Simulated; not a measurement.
# How the conductance of Fe/GaP/Pt changes with thickness, part 5 of 7

Aim: the conductance of Fe/GaP/Pt junctions as the barrier thickens. The lower electrode is Fe bcc(001) sqrt2 x sqrt2, the upper one Pt fcc(001) sqrt2 x sqrt2; the barrier is GaP zinc blende(001) (Ga and Ga faces). In the first transport cell, after relaxation, the nearest pair of electrode and barrier is Fe–Ga at 2.50 Å, at a slant, at the lower face and Pt–Ga at 2.49 Å, at a slant, at the upper one. All share a net of side 4.002 Å, which strains the lower electrode by +0.0 %, the upper one by +0.8 % and the barrier by +2.7 %, against typed lattice constants near PBE's. The first steps treat the bulk electrodes alone.

PBE DFT, plane waves, PAW files (the session's first sound run).

So far, conductance of the lead as this run defines it (G₀): step 6 (conductance on a fine mesh, atomic planes in the barrier 5 …) 2.91.

## 7. Conductance, 55 atoms

Level of this step: PBE DFT, plane waves, PAW files; ballistic transmission by layer matching between semi-infinite leads.

System of this step: Fe/GaP/Pt. The cell holds 55 atoms: 26 Fe, 4 Ga, 3 P and 22 Pt. Cell: a = 4.002 Å, b = 4.002 Å, c = 62.972 Å, α = 90.0°, β = 90.0°, γ = 90.0°. Regions: left electrode, 26 atoms (26 Fe); barrier, 7 atoms (4 Ga and 3 P); right electrode, 22 atoms (22 Pt). Vacuum lies along c.

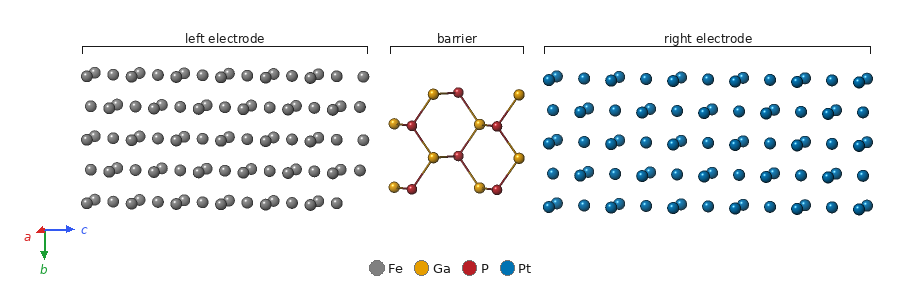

The cell of this step (iron grey, gallium orange, phosphorus red, platinum blue). 1×2×1 cells are drawn. Some periodic images of atoms are drawn too.

Barrier layers are added or taken out in the middle, and the relaxed faces stay.

The input, input.yaml:

```yaml
crystal:
  lattice:
    - [4.002, 0.0, 0.0]
    - [0.0, 4.002, 0.0]
    - [0.0, 0.0, 62.9720446575]
  atoms:
    - { symbol: Fe, position: [0.0072365, 0.99317917, 0.111160437], spin: 2.4 }
    - { symbol: Fe, position: [0.5072365, 0.49317917, 0.111160437], spin: 2.4 }
    - { symbol: Fe, position: [0.5072365, 0.99317917, 0.1336716832], spin: 2.4 }
    - { symbol: Fe, position: [0.0072365, 0.49317917, 0.1336716832], spin: 2.4 }
    - { symbol: Fe, position: [0.0072365, 0.99317917, 0.1561829294], spin: 2.4 }
    - { symbol: Fe, position: [0.5072365, 0.49317917, 0.1561829294], spin: 2.4 }
    - { symbol: Fe, position: [0.5072365, 0.99317917, 0.1786941757], spin: 2.4 }
    - { symbol: Fe, position: [0.0072365, 0.49317917, 0.1786941757], spin: 2.4 }
    - { symbol: Fe, position: [0.0072365, 0.99317917, 0.2012054219], spin: 2.4 }
    - { symbol: Fe, position: [0.5072365, 0.49317917, 0.2012054219], spin: 2.4 }
    - { symbol: Fe, position: [0.5072365, 0.99317917, 0.2237166681], spin: 2.4 }
    - { symbol: Fe, position: [0.0072365, 0.49317917, 0.2237166681], spin: 2.4 }
    - { symbol: Fe, position: [0.0072365, 0.99317917, 0.2462279144], spin: 2.4 }
    - { symbol: Fe, position: [0.5072365, 0.49317917, 0.2462279144], spin: 2.4 }
    - { symbol: Fe, position: [0.5072365, 0.99317917, 0.2687391606], spin: 2.4 }
    - { symbol: Fe, position: [0.0072365, 0.49317917, 0.2687391606], spin: 2.4 }
    - { symbol: Fe, position: [0.0072365, 0.99317917, 0.2912504068], spin: 2.4 }
    - { symbol: Fe, position: [0.5072365, 0.49317917, 0.2912504068], spin: 2.4 }
    - { symbol: Fe, position: [0.5072365, 0.99317917, 0.3137616531], spin: 2.4 }
    - { symbol: Fe, position: [0.0072365, 0.49317917, 0.3137616531], spin: 2.4 }
    - { symbol: Fe, position: [0.0072365, 0.99317917, 0.3362728993], spin: 2.4 }
    - { symbol: Fe, position: [0.5072365, 0.49317917, 0.3362728993], spin: 2.4 }
    - { symbol: Fe, position: [0.5072365, 0.99317917, 0.3587841456], spin: 2.4 }
    - { symbol: Fe, position: [0.0072365, 0.49317917, 0.3587841456], spin: 2.4 }
    - { symbol: Fe, position: [0.03056286, 0.0238743, 0.3818464784], spin: 2.4 }
    - { symbol: Fe, position: [0.46943714, 0.4761257, 0.3818464784], spin: 2.4 }
    - { symbol: Ga, position: [0.25, 0.75, 0.4147024023] }
    - { symbol: P, position: [0.75, 0.75, 0.436476077] }
    - { symbol: Ga, position: [0.75, 0.25, 0.4580777986] }
    - { symbol: P, position: [0.25, 0.25, 0.4793005473] }
    - { symbol: Ga, position: [0.25, 0.75, 0.5006836879] }
    - { symbol: P, position: [0.75, 0.75, 0.5221891686] }
    - { symbol: Ga, position: [0.75, 0.25, 0.5444153519] }
    - { symbol: Pt, position: [0.00823455, 0.99800351, 0.5765533441] }
    - { symbol: Pt, position: [0.49176545, 0.50199649, 0.5765533441] }
    - { symbol: Pt, position: [0.5, 0.0, 0.6079946124] }
    - { symbol: Pt, position: [0.0, 0.5, 0.6079946124] }
    - { symbol: Pt, position: [0.0, 0.0, 0.639199607] }
    - { symbol: Pt, position: [0.5, 0.5, 0.639199607] }
    - { symbol: Pt, position: [0.5, 0.0, 0.6704046015] }
    - { symbol: Pt, position: [0.0, 0.5, 0.6704046015] }
    - { symbol: Pt, position: [0.0, 0.0, 0.701609596] }
    - { symbol: Pt, position: [0.5, 0.5, 0.701609596] }
    - { symbol: Pt, position: [0.5, 0.0, 0.7328145905] }
    - { symbol: Pt, position: [0.0, 0.5, 0.7328145905] }
    - { symbol: Pt, position: [0.0, 0.0, 0.764019585] }
    - { symbol: Pt, position: [0.5, 0.5, 0.764019585] }
    - { symbol: Pt, position: [0.5, 0.0, 0.7952245795] }
    - { symbol: Pt, position: [0.0, 0.5, 0.7952245795] }
    - { symbol: Pt, position: [0.0, 0.0, 0.826429574] }
    - { symbol: Pt, position: [0.5, 0.5, 0.826429574] }
    - { symbol: Pt, position: [0.5, 0.0, 0.8576345685] }
    - { symbol: Pt, position: [0.0, 0.5, 0.8576345685] }
    - { symbol: Pt, position: [0.0, 0.0, 0.888839563] }
    - { symbol: Pt, position: [0.5, 0.5, 0.888839563] }
magnetization:
  spin_polarized: true
kpoints:
  mp_grid: { grid: [8, 8, 1] }
scf:
  occupations: { method: fermi_dirac, width: 0.1 }
  max_iter: 150
hamiltonian:
  xc: pbe
output:
  transmission:
    kmesh: [18, 18]
    e_range: [-0.26, 0.27]
    de: 0.0375
    leads: [[10, 12], [43, 45]]
```

Run with:

```sh
dft run input.yaml --threads 8 --pin off --max-ram 40960MiB --backend cuda --events-out ev --progress --plain --runs-dir out --max-vram 78GiB
```

Numbers of over 12 decimals in the logs are rounded to 6 here.

What it wrote:

```text
[...]
Crystal: 55 atoms, lattice volume = 1008.561 Å³
Basis set: ecut = 420 eV, 19731 PW (Γ)
Bands: 565, of which v1, the nominal top of the filled ones, is band 440 counted from 1 (439 counted from 0)
Symmetry: 1 space group operations
[...]
k-points: 34 of 64 (time reversal used)
[...]
Starting moments: Σ|m| = 62.4 μB on 26 of 55 sites
[...]
SCF iter   1: F=—  HF=-409400.933472 eV  |F-HF|=—  |Δ(HF+E_count)|=         —  Δρ=6.50e-2 (↑6.05e-2 ↓6.50e-2)  dr2=2.80e4  dr2_m=2.37e0  M=55.951 μB ∫|m|=56.905 μB  β_m=0.30  ethr=3.10e-3  ⟨swp⟩=7.2  Hψ=155839  notcnv=0  defer=1008
[...]
SCF iter   6: F=—  HF=-409394.600285 eV  |F-HF|=—  |Δ(HF+E_count)|=   4.31e-1  Δρ=2.73e-3 (↑2.73e-3 ↓2.46e-3)  dr2=7.49e-1  dr2_m=5.31e-2  M=59.294 μB ∫|m|=62.365 μB  β_m=0.46  ethr=1.19e-4  ⟨swp⟩=2.2  Hψ=59540  notcnv=0  defer=4050
[...]
SCF iter  18: F=—  HF=-409394.665238 eV  |F-HF|=—  |Δ(HF+E_count)|=  4.66e-10  Δρ=1.16e-6 (↑1.16e-6 ↓8.76e-7)  dr2=4.00e-7  dr2_m=3.62e-9  M=59.388 μB ∫|m|=62.620 μB  β_m=0.62  ethr=1.08e-10  ⟨swp⟩=1.1  Hψ=38883  notcnv=0  defer=4048
[...]
SCF 1 converged in 20 iterations: F = -409394.665238 eV  dr2 = 9.30e-8
[...]
SCF converged after 20 iterations
[...]
--- Transmission ---
  basis      : 137 plane waves across, 53 finite elements along
  points     : 164, standing for a mesh of 18 x 18
  on the GPU : 164 up, 164 down of these points
[...]
filled         : 4.5 meV over the level at which it is neutral
    channels       : 4.129630e0 up, 1.734568e0 down
[...]
slowest decay  : 0.0389 /Å at (0.5000, 0.3333)
[...]
filled         : 8.7 meV over the level at which it is neutral
    channels       : 4.398148e0 up, 4.398148e0 down
[...]
slowest decay  : 0.0383 /Å at (0.3333, 0.5000)
  junction   : crystal 0 to crystal 1, 16.21 to 45.86 Å
    transmission   : 6.827018e-2 up, 5.543386e-2 down
[...]
resistance     : 3.2171e-2 Ω µm² beyond half of each lead's own
```

The job ended after 8.6 min (1 × NVIDIA GB200 with 8 threads of Arm Neoverse V2, shared host; peak memory 2.8 GiB; 58 min of CPU time).

This step gave:

```
free energy                                   : -409394.6652 eV
Fermi energy                                  : 13.08 eV
total moment                                  : 59.39 μB
transmission at the Fermi level, spin up      : 0.06827
transmission at the Fermi level, spin down    : 0.05543
potential step in the lower lead              : 5.9 meV
junction conductance                          : 3.05e13 S/m²
error estimates by source, in the log's order : 0.2, 4, 10.7, 6.2, 1.9 %
resistance-area product beyond the leads      : 0.03217 Ω um²
```

Each spin. Transmission, zone mean against energy, zero at the Fermi level:

| energy (eV) | transmission, up | transmission, down |
| --- | --- | --- |
| -0.260 | 0.0838 | 0.0675 |
| -0.223 | 0.0815 | 0.0617 |
| -0.185 | 0.0795 | 0.0988 |
| -0.147 | 0.0842 | 0.0830 |
| -0.110 | 0.0726 | 0.0626 |
| -0.072 | 0.0718 | 0.0758 |
| -0.035 | 0.0690 | 0.0712 |
| 0.003 | 0.0683 | 0.0554 |
| 0.040 | 0.0666 | 0.0450 |
| 0.077 | 0.0667 | 0.0391 |
| 0.115 | 0.0668 | 0.0352 |
| 0.152 | 0.0712 | 0.0338 |
| 0.190 | 0.0691 | 0.0329 |
| 0.228 | 0.0735 | 0.0314 |
| 0.265 | 0.0787 | 0.0302 |

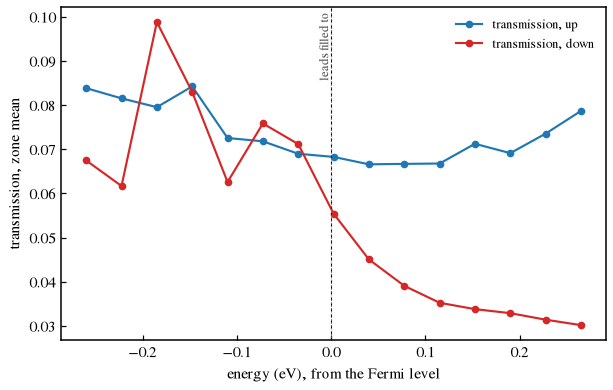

Transmission, zone mean, plotted against energy.

Each spin. Table of open channels, zone mean by energy, zero at the Fermi level:

| energy (eV) | lower lead, up | upper lead, up | lower lead, down | upper lead, down |
| --- | --- | --- | --- | --- |
| -0.260 | 4.40 | 4.83 | 2.07 | 4.83 |
| -0.223 | 4.30 | 5.03 | 1.99 | 5.03 |
| -0.185 | 4.35 | 5.20 | 1.88 | 5.20 |
| -0.147 | 4.35 | 5.05 | 1.96 | 5.05 |
| -0.110 | 4.20 | 4.82 | 1.80 | 4.82 |
| -0.072 | 4.22 | 4.73 | 1.78 | 4.73 |
| -0.035 | 4.12 | 4.67 | 1.74 | 4.67 |
| 0.003 | 4.13 | 4.40 | 1.74 | 4.40 |
| 0.040 | 3.96 | 3.83 | 1.82 | 3.83 |
| 0.077 | 3.92 | 3.50 | 1.85 | 3.50 |
| 0.115 | 3.80 | 3.15 | 1.81 | 3.15 |
| 0.152 | 3.40 | 2.85 | 1.78 | 2.85 |
| 0.190 | 3.07 | 2.71 | 1.88 | 2.71 |
| 0.228 | 2.90 | 2.50 | 1.91 | 2.50 |
| 0.265 | 2.59 | 2.42 | 1.83 | 2.42 |

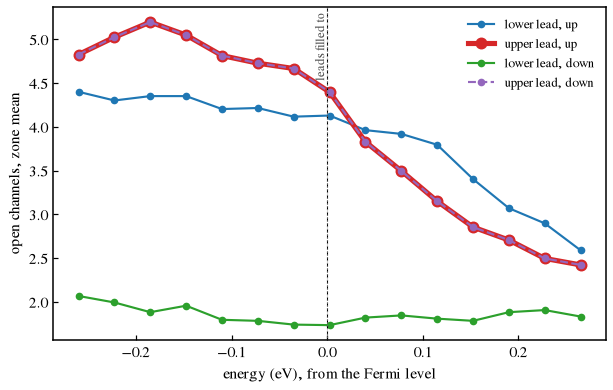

Open channels, zone mean, plotted against energy.

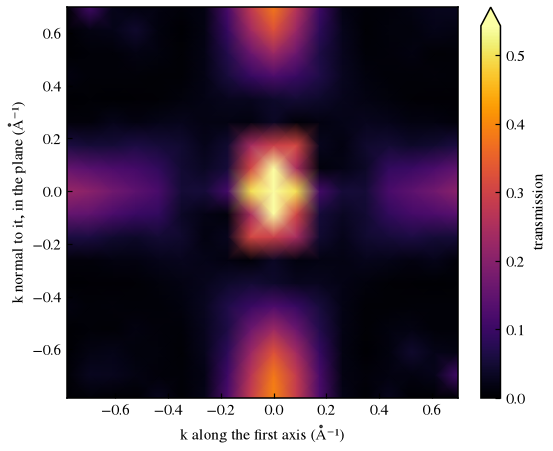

Transmission over k1 and k2. At 0.0025 eV from the Fermi level, spin up.

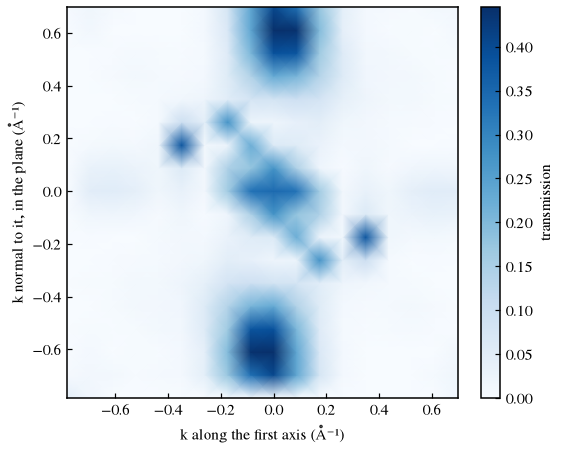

Transmission over k1 and k2. At 0.0025 eV from the Fermi level, spin dn.

G = 3.0e13 S/m² (1/G = 0.0328 Ω µm²), 0.37 times the step before of this kind. The largest error estimate is 11 %, from the mesh across the current. In the worse lead the potential repeats within 5.9 meV, which the program lets pass, though it still puts 6.2 % of error on the junction's conductance through them.

## 8. Conductance, atomic planes in the barrier 9, gap between the electrodes 14.94 Å

System of this step: Fe/GaP/Pt. The cell holds 57 atoms: 26 Fe, 5 Ga, 4 P and 22 Pt. Its edges and angles: a = 4.002 Å, b = 4.002 Å, c = 65.655 Å, α = 90.0°, β = 90.0°, γ = 90.0°. Regions: left electrode, 26 atoms (26 Fe); barrier, 9 atoms (5 Ga and 4 P); right electrode, 22 atoms (22 Pt). Vacuum lies along c.

Barrier layers are added or taken out in the middle, and the relaxed faces stay.

The input, input.yaml:

```yaml
crystal:
  lattice:
    - [4.002, 0.0, 0.0]
    - [0.0, 4.002, 0.0]
    - [0.0, 0.0, 65.655024617]
  atoms:
    - { symbol: Fe, position: [0.0072365, 0.99317917, 0.1066178871], spin: 2.4 }
    - { symbol: Fe, position: [0.5072365, 0.49317917, 0.1066178871], spin: 2.4 }
    - { symbol: Fe, position: [0.5072365, 0.99317917, 0.1282092156], spin: 2.4 }
    - { symbol: Fe, position: [0.0072365, 0.49317917, 0.1282092156], spin: 2.4 }
    - { symbol: Fe, position: [0.0072365, 0.99317917, 0.149800544], spin: 2.4 }
    - { symbol: Fe, position: [0.5072365, 0.49317917, 0.149800544], spin: 2.4 }
    - { symbol: Fe, position: [0.5072365, 0.99317917, 0.1713918725], spin: 2.4 }
    - { symbol: Fe, position: [0.0072365, 0.49317917, 0.1713918725], spin: 2.4 }
    - { symbol: Fe, position: [0.0072365, 0.99317917, 0.192983201], spin: 2.4 }
    - { symbol: Fe, position: [0.5072365, 0.49317917, 0.192983201], spin: 2.4 }
    - { symbol: Fe, position: [0.5072365, 0.99317917, 0.2145745295], spin: 2.4 }
    - { symbol: Fe, position: [0.0072365, 0.49317917, 0.2145745295], spin: 2.4 }
    - { symbol: Fe, position: [0.0072365, 0.99317917, 0.236165858], spin: 2.4 }
    - { symbol: Fe, position: [0.5072365, 0.49317917, 0.236165858], spin: 2.4 }
    - { symbol: Fe, position: [0.5072365, 0.99317917, 0.2577571865], spin: 2.4 }
    - { symbol: Fe, position: [0.0072365, 0.49317917, 0.2577571865], spin: 2.4 }
    - { symbol: Fe, position: [0.0072365, 0.99317917, 0.279348515], spin: 2.4 }
    - { symbol: Fe, position: [0.5072365, 0.49317917, 0.279348515], spin: 2.4 }
    - { symbol: Fe, position: [0.5072365, 0.99317917, 0.3009398434], spin: 2.4 }
    - { symbol: Fe, position: [0.0072365, 0.49317917, 0.3009398434], spin: 2.4 }
    - { symbol: Fe, position: [0.0072365, 0.99317917, 0.3225311719], spin: 2.4 }
    - { symbol: Fe, position: [0.5072365, 0.49317917, 0.3225311719], spin: 2.4 }
    - { symbol: Fe, position: [0.5072365, 0.99317917, 0.3441225004], spin: 2.4 }
    - { symbol: Fe, position: [0.0072365, 0.49317917, 0.3441225004], spin: 2.4 }
    - { symbol: Fe, position: [0.03056286, 0.0238743, 0.3662423954], spin: 2.4 }
    - { symbol: Fe, position: [0.46943714, 0.4761257, 0.3662423954], spin: 2.4 }
    - { symbol: Ga, position: [0.25, 0.75, 0.3977556683] }
    - { symbol: P, position: [0.75, 0.75, 0.4186395661] }
    - { symbol: Ga, position: [0.75, 0.25, 0.4393585374] }
    - { symbol: P, position: [0.25, 0.25, 0.4597140226] }
    - { symbol: Ga, position: [0.25, 0.75, 0.4802233452] }
    - { symbol: P, position: [0.75, 0.75, 0.5005788303] }
    - { symbol: Ga, position: [0.75, 0.25, 0.521088153] }
    - { symbol: P, position: [0.25, 0.25, 0.5417148164] }
    - { symbol: Ga, position: [0.25, 0.75, 0.5630327309] }
    - { symbol: Pt, position: [0.50823455, 0.49800351, 0.5938574103] }
    - { symbol: Pt, position: [0.99176545, 0.00199649, 0.5938574103] }
    - { symbol: Pt, position: [0.0, 0.5, 0.6240138372] }
    - { symbol: Pt, position: [0.5, 0.0, 0.6240138372] }
    - { symbol: Pt, position: [0.5, 0.5, 0.6539436457] }
    - { symbol: Pt, position: [0.0, 0.0, 0.6539436457] }
    - { symbol: Pt, position: [0.0, 0.5, 0.6838734541] }
    - { symbol: Pt, position: [0.5, 0.0, 0.6838734541] }
    - { symbol: Pt, position: [0.5, 0.5, 0.7138032625] }
    - { symbol: Pt, position: [0.0, 0.0, 0.7138032625] }
    - { symbol: Pt, position: [0.0, 0.5, 0.7437330709] }
    - { symbol: Pt, position: [0.5, 0.0, 0.7437330709] }
    - { symbol: Pt, position: [0.5, 0.5, 0.7736628793] }
    - { symbol: Pt, position: [0.0, 0.0, 0.7736628793] }
    - { symbol: Pt, position: [0.0, 0.5, 0.8035926877] }
    - { symbol: Pt, position: [0.5, 0.0, 0.8035926877] }
    - { symbol: Pt, position: [0.5, 0.5, 0.8335224961] }
    - { symbol: Pt, position: [0.0, 0.0, 0.8335224961] }
    - { symbol: Pt, position: [0.0, 0.5, 0.8634523045] }
    - { symbol: Pt, position: [0.5, 0.0, 0.8634523045] }
    - { symbol: Pt, position: [0.5, 0.5, 0.8933821129] }
    - { symbol: Pt, position: [0.0, 0.0, 0.8933821129] }
magnetization:
  spin_polarized: true
kpoints:
  mp_grid: { grid: [8, 8, 1] }
scf:
  occupations: { method: fermi_dirac, width: 0.1 }
  max_iter: 150
hamiltonian:
  xc: pbe
output:
  transmission:
    kmesh: [18, 18]
    e_range: [-0.26, 0.27]
    de: 0.0375
    leads: [[10, 12], [45, 47]]
```

What it wrote:

```text
[...]
Crystal: 57 atoms, lattice volume = 1051.531 Å³
Basis set: ecut = 420 eV, 20539 PW (Γ)
Bands: 576, of which v1, the nominal top of the filled ones, is band 449 counted from 1 (448 counted from 0)
Symmetry: 1 space group operations
[...]
k-points: 34 of 64 (time reversal used)
[...]
Starting moments: Σ|m| = 62.4 μB on 26 of 57 sites
[...]
filled         : 4.5 meV over the level at which it is neutral
    channels       : 4.129630e0 up, 1.734568e0 down
[...]
slowest decay  : 0.0389 /Å at (0.5000, 0.3333)
[...]
filled         : 8.7 meV over the level at which it is neutral
    channels       : 4.398148e0 up, 4.398148e0 down
[...]
slowest decay  : 0.0383 /Å at (0.3333, 0.5000)
  junction   : crystal 0 to crystal 1, 16.21 to 48.55 Å
    transmission   : 2.769004e-2 up, 2.310042e-2 down
[...]
resistance     : 7.9915e-2 Ω µm² beyond half of each lead's own
[key lines of the parts left out:]
SCF converged after 21 iterations
```

Elapsed: 9.1 min, on 1 × NVIDIA GB200 with 8 threads; peak memory 3 GiB; 61 min of CPU time.

Each spin. Transmission, zone mean against energy, zero at the Fermi level:

| energy (eV) | transmission, up | transmission, down |
| --- | --- | --- |
| -0.260 | 0.0356 | 0.0305 |
| -0.223 | 0.0338 | 0.0237 |
| -0.185 | 0.0315 | 0.0423 |
| -0.147 | 0.033 | 0.0336 |
| -0.110 | 0.0296 | 0.0233 |
| -0.072 | 0.0284 | 0.0323 |
| -0.035 | 0.0277 | 0.0271 |
| 0.003 | 0.0277 | 0.0231 |
| 0.040 | 0.0266 | 0.0177 |
| 0.077 | 0.0266 | 0.0146 |
| 0.115 | 0.0261 | 0.0127 |
| 0.152 | 0.0283 | 0.0121 |
| 0.190 | 0.0267 | 0.0116 |
| 0.228 | 0.0292 | 0.0105 |
| 0.265 | 0.0298 | 0.0103 |

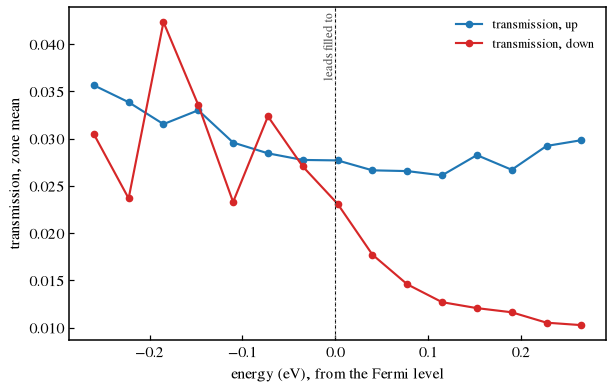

Transmission, zone mean, plotted against energy.

G = 1.2e13 S/m² (1/G = 0.0806 Ω µm²), 0.41 times the step before of this kind. The largest error estimate is 16 %, from the mesh across the current. In the worse lead the potential repeats within 5.9 meV, which the program lets pass, though it still puts 7.5 % of error on the junction's conductance through them.

[end of part 5 of 7]

[Logs are printed without paths, hosts, clocks, repeated set-up lines and the standing remarks that a program may print on its own settings, such as how far it seeks lower states.]

[Hosts, paths, dates, database ids (printed as entryN), source tags and the programs' standing remarks are cut or masked in the printed files.]
